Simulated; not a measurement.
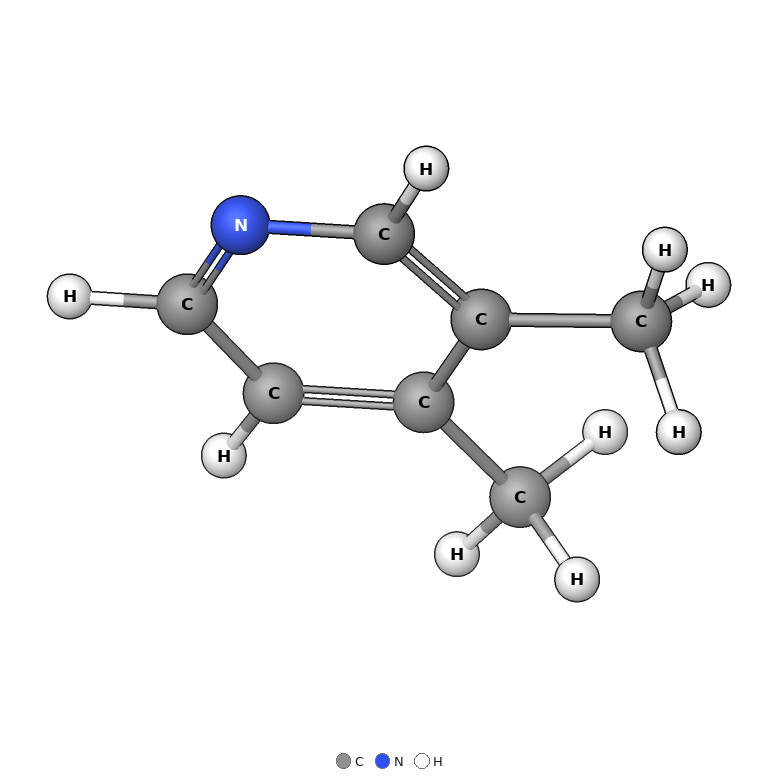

The structure as it stands in the input.

The calculation was set up as follows.

```yaml
crystal:
  periodic: [false, false, false]
  atoms:
    - {symbol: C, position_ang: [0.800157, -1.772860, 0.132784]}
    - {symbol: C, position_ang: [0.550264, -0.323298, -0.130247]}
    - {symbol: C, position_ang: [1.524331, 0.483786, -0.700953]}
    - {symbol: C, position_ang: [1.259430, 1.824230, -0.930575]}
    - {symbol: N, position_ang: [0.102030, 2.398391, -0.630922]}
    - {symbol: C, position_ang: [-0.827127, 1.623470, -0.085184]}
    - {symbol: C, position_ang: [-0.675182, 0.269648, 0.190888]}
    - {symbol: C, position_ang: [-1.790053, -0.510947, 0.808381]}
    - {symbol: H, position_ang: [0.698722, -2.004290, 1.197228]}
    - {symbol: H, position_ang: [1.801127, -2.065400, -0.184928]}
    - {symbol: H, position_ang: [0.076983, -2.401161, -0.395383]}
    - {symbol: H, position_ang: [2.490563, 0.068860, -0.967219]}
    - {symbol: H, position_ang: [2.016087, 2.463963, -1.376937]}
    - {symbol: H, position_ang: [-1.771442, 2.108481, 0.155359]}
    - {symbol: H, position_ang: [-2.657621, 0.125326, 0.988028]}
    - {symbol: H, position_ang: [-2.106670, -1.337419, 0.164925]}
    - {symbol: H, position_ang: [-1.491598, -0.950790, 1.764752]}
basis:
  gaussian: {orbitals: def2-SVP}
hamiltonian: {xc: {name: r2SCAN}}
md: {timestep: 2 fs, n_steps: 20, ensemble: nve, temperature: 300, initial_velocities: maxwell_boltzmann, seed: 540}
```

Command:

```sh
dft run in.yaml --threads 2 --pin off --events-out ev --progress --plain --max-ram 32768MiB --backend cpu
```

Result (its end):

```
mean field -8883.74309776 eV, -326.4715372253 hartree, gradient 1.0e-5 eV, S^2 0.000000; 1 other end points of the search recorded, 0 dependent functions left out
the calculation of the forces begins
reference -8883.74310887 eV, -326.4715376337 hartree; 29, 29 occupied and 128, 128 virtual orbitals, 1800 factors
md step    20: t =    40.00 fs  T =   145.3 K  F+E_penalty+E_count = -8883.74309776 eV  E_kin = 0.281718 eV  conserved = -8883.46137960 eV  (54 SCF iters)
Total energy: -8883.74310887 eV, -326.4715376337 hartree
Atom 0 at     0.811248    -1.778766     0.091894 Å, force     0.159231    -0.791178     2.279706 eV/Å
Atom 1 at     0.536333    -0.355157    -0.113241 Å, force     0.475234     0.624704    -1.662494 eV/Å
Atom 2 at     1.478929     0.493493    -0.713562 Å, force     1.021270     0.197125    -0.041609 eV/Å
Atom 3 at     1.303561     1.858681    -0.926980 Å, force    -2.004462    -0.575870     0.772124 eV/Å
Atom 4 at     0.113108     2.437384    -0.604677 Å, force     0.557359    -0.672731    -0.293915 eV/Å
Atom 5 at    -0.821867     1.607662    -0.116637 Å, force     0.620352     0.296422     0.107978 eV/Å
Atom 6 at    -0.683645     0.222834     0.157049 Å, force    -0.952446     1.146746     0.827840 eV/Å
Atom 7 at    -1.793961    -0.508550     0.842863 Å, force    -0.148150     0.573419     0.386200 eV/Å
Atom 8 at     0.736191    -1.933807     1.204162 Å, force     0.270397    -0.067244    -0.388394 eV/Å
Atom 9 at     1.828836    -2.071490    -0.172224 Å, force     0.101319    -0.125944    -0.333885 eV/Å
Atom 10 at     0.063087    -2.506316    -0.238996 Å, force    -0.126578     0.117778    -0.685727 eV/Å
Atom 11 at     2.450110     0.099086    -0.973480 Å, force     0.502945    -0.435005    -0.173191 eV/Å
Atom 12 at     2.087905     2.470069    -1.357809 Å, force     0.229862     0.317260    -0.119374 eV/Å
Atom 13 at    -1.746924     2.108508     0.151135 Å, force    -0.556325     0.043475     0.061307 eV/Å
Atom 14 at    -2.716898     0.053183     0.761446 Å, force    -0.581601     0.295901    -0.304323 eV/Å
Atom 15 at    -1.965901    -1.484469     0.426983 Å, force    -0.133619    -0.882684    -0.345529 eV/Å
Atom 16 at    -1.700486    -0.627586     1.939052 Å, force     0.565213    -0.062173    -0.086713 eV/Å
Dipole moment:     0.018831    -0.608984     0.171805 e Å
```

Self-consistency was reached.

The calculation behind this (17 atoms in its input) took 1.8 min (wall time) on 2 threads of AMD EPYC 7R13. The host was shared, so the time is rough. The program was a development build.
